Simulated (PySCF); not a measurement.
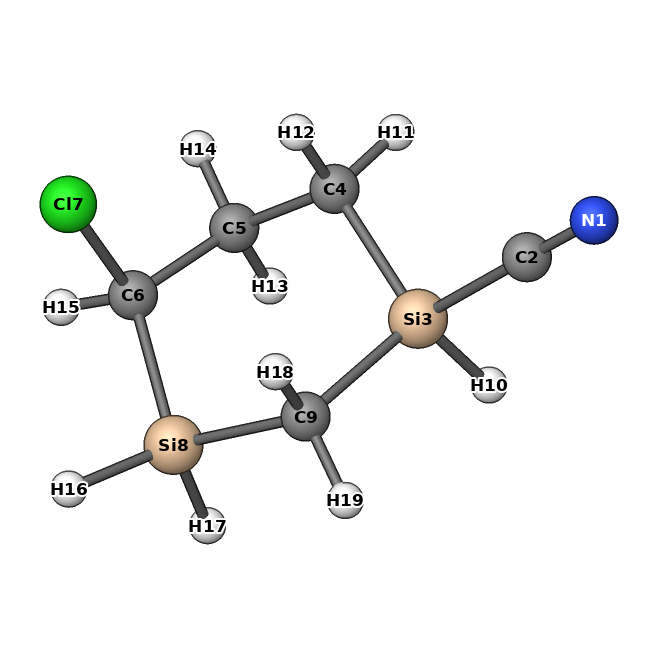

The questions are on isotropic NMR shieldings of the Si atoms. The geometry was computed by an optimisation with GFN2-xTB. No frequency run is at hand to confirm it as a minimum. Properties computed with GIAO PBE0/pcSseg-1 NMR shielding, non-relativistic, gas phase (PySCF 2.14.0).

List the isotropic NMR shieldings of the Si atoms.

```csv
atom,σ (ppm)
Si3,396.5
Si8,389.0
```

The geometry is semi-empirical. Around Si such bond lengths and angles can be off by a tenth of an ångström or more and by several degrees, and values that hang on the shape move with them.

Cost: the PBE0/pcSseg-1 NMR shielding run behind this (19 atoms in its input) took 92 s of wall time on one thread of Arm Neoverse N1, with a peak memory of 1.1 GiB. The host was shared with other jobs, which can slow a run.
